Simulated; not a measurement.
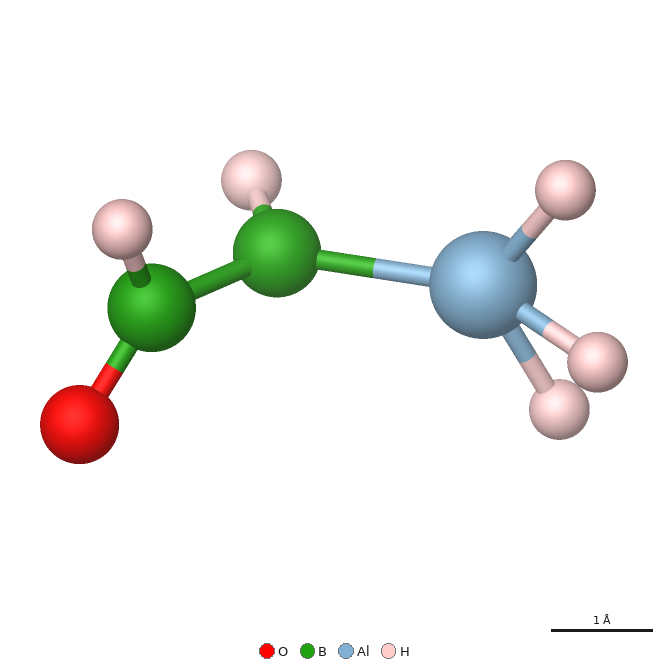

The structure as it stands in the input.

The calculation was set up as follows.

```yaml
crystal:
  periodic: [false, false, false]
  atoms:
    - {symbol: O, position_ang: [-0.869462, 2.040731, -0.935129]}
    - {symbol: B, position_ang: [0.188220, 1.225441, -0.686252]}
    - {symbol: B, position_ang: [0.320885, -0.414973, -0.543744]}
    - {symbol: Al, position_ang: [0.117890, -1.458608, 1.281396]}
    - {symbol: H, position_ang: [-0.397954, -1.597860, 2.704391]}
    - {symbol: H, position_ang: [1.236497, 1.802945, -0.484311]}
    - {symbol: H, position_ang: [0.675572, -1.052043, -1.502180]}
    - {symbol: H, position_ang: [1.321295, -1.625483, 2.309423]}
    - {symbol: H, position_ang: [-1.297090, -2.093282, 1.654289]}
basis:
  gaussian: {orbitals: def2-SVP}
hamiltonian: {xc: pbe, dispersion: d4}
relax: {f_tol: 0.03, max_steps: 250}
```

It was started with:

```sh
dft run in.yaml --threads 2 --pin off --events-out ev --progress --plain --max-ram 4352MiB
```

Result (its end):

```
mean field -10065.45790948 eV, -369.8987555609 hartree, gradient 8.9e-6 eV, S^2 0.000000; 1 other end points of the search recorded, 0 dependent functions left out
the calculation of the forces begins
reference -10065.45794967 eV, -369.8987570379 hartree; 18, 18 occupied and 67, 67 virtual orbitals, 934 factors
Total energy: -10065.61731865 eV, -369.9046137399 hartree
Atom 0 at    -0.589249     0.826732    -0.799577 Å, force    -0.001878     0.017671    -0.006359 eV/Å
Atom 1 at     0.156005     0.718218     0.478152 Å, force     0.005047    -0.012547     0.005953 eV/Å
Atom 2 at     0.012983    -0.364330    -0.866308 Å, force     0.001474    -0.019391     0.002483 eV/Å
Atom 3 at     0.329926    -1.288870     1.233848 Å, force    -0.003117     0.003697    -0.004548 eV/Å
Atom 4 at    -0.526049     0.390458     1.519675 Å, force    -0.001928    -0.002136     0.000412 eV/Å
Atom 5 at     1.101157     1.441492     0.722791 Å, force    -0.002027     0.006454    -0.001100 eV/Å
Atom 6 at     0.115761    -1.140696    -1.790365 Å, force    -0.002195     0.004127     0.000118 eV/Å
Atom 7 at     1.596951    -1.451377     2.181926 Å, force     0.000498    -0.000497     0.001991 eV/Å
Atom 8 at    -0.901631    -2.304759     1.117742 Å, force     0.004125     0.002621     0.001050 eV/Å
Dipole moment:     0.088514    -0.204298     0.001966 e Å
```

Timing: the run behind this (9 atoms in its input) took 64 s of wall time on 2 threads of Arm Neoverse V1. The host was shared, so the time is rough. The program was a development build.
